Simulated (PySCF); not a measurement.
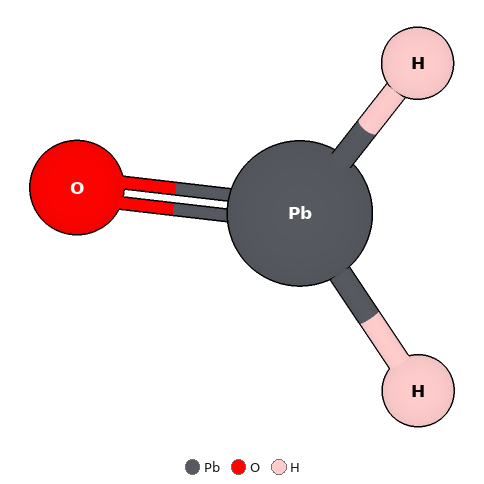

The computed structure is the end point of a PBE0/def2-TZVP with core potentials optimisation. Properties computed with RKS-based PBE0, Pb def2-TZVP with ECP60, O def2-TZVP, H def2-TZVP; scalar-relativistic core potentials; density fitting (PySCF 2.14.0).

Question: Give the dipole moment at this level.

Answer: 4.22 D.

Question: Estimate the LUMO energy (Kohn–Sham orbital).

Answer: −2.55 eV.

Question: Give the mean static polarisability at this level.

Answer: 44.4 bohr³.

Question: Give the HOMO energy (Kohn–Sham orbital) at this level.

Answer: −7.14 eV.

The PySCF run behind this (4 atoms in its input) took 25 s of wall time on 4 threads (processor not recorded).
